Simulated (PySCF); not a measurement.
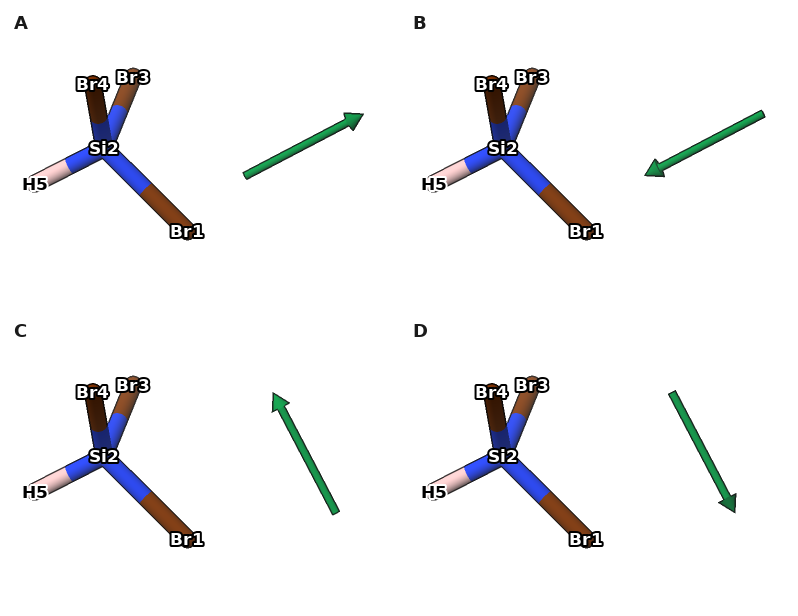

The same molecule four times, each with an arrow. Computed geometry: PBE0-D3(BJ)/def2-SVP optimisation. No frequency run is at hand to confirm it as a minimum. Method: PBE0/pcSseg-1 in water (IEF-PCM) (PySCF 2.14.0).

**Which arrow points along the dipole moment, from the negative to the positive end?**

B. The dipole moment is 1.20 D; it points from the side of Br1, Br3, Br4 to the side of H5 (the outermost atoms at the two ends).

Time and hardware: the PBE0/pcSseg-1 NMR shielding run behind this (5 atoms in its input) took 33 s (wall time) on one thread of AMD EPYC 7R43, with a peak memory of 0.81 GiB. The host was shared with other jobs.
